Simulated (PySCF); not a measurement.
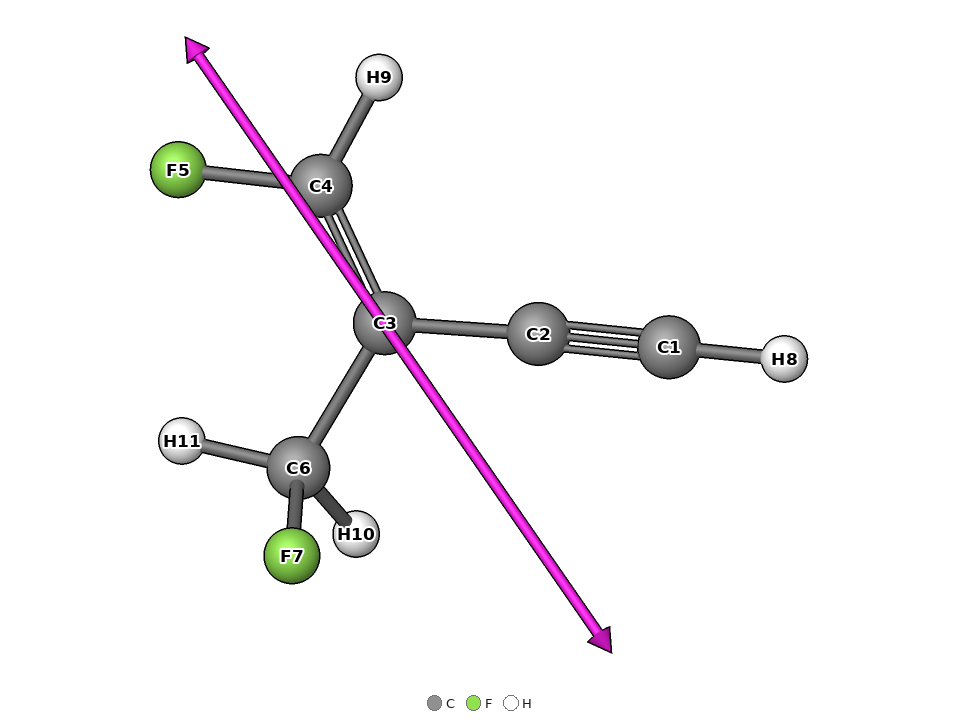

The double arrow shows the direction of the transition dipole to excited singlet state 4 (its length means nothing). The geometry was computed by an optimisation with PBE0-D3(BJ)/def2-SVP. No frequency run is at hand to confirm it as a minimum. Properties computed with TDDFT PBE0/def2-TZVP, vertical, gas phase, core orbitals frozen in the response (PySCF 2.14.0).

Question: How is the transition polarised?

Answer: Nearly parallel to the C3–C4 bond.

Question: Where does the transition lie, and how strong is it?

Answer: 7.24 eV (171 nm), oscillator strength 0.17, mainly HOMO−2 → LUMO (weight 0.54); transition dipole 2.48 D.

Time and hardware: the TDDFT PBE0/def2-TZVP run behind this (11 atoms in its input) took 73 s of wall time on one thread of Arm Neoverse V1, with a peak memory of 0.94 GiB. The host was shared with other jobs, which can slow a run.
